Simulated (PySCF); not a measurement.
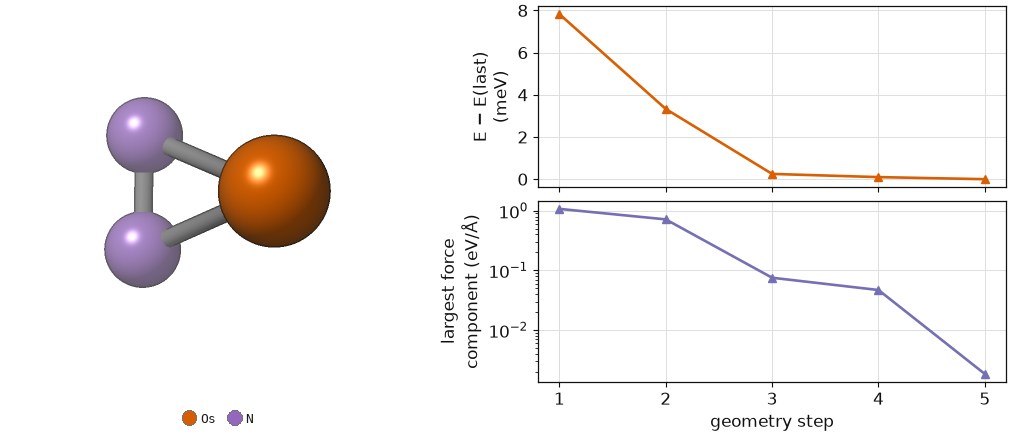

Beside the plot: the molecule at the start.

History of a geometry optimisation. The run: OsN2- molecule (charge −1), multiplicity 4, by PySCF, UKS-based PBE0, Os def2-SVPD with ECP60, N def2-SVPD; non-relativistic Hamiltonian with scalar-relativistic core potentials; density fitting. The start has point group C2v, which is kept. A held symmetry can leave a saddle point.

The optimisation met its thresholds at geometry 5, counting the start as the first. The energy fell by about 7.8 meV from the first step to the last. The largest force component goes from about 1.1 eV/Å at the start to 1.8 × 10⁻³ eV/Å at the end.

Time and hardware: the PySCF run behind this (3 atoms in its input) took 9.9 s of wall time on 4 threads (processor not recorded).
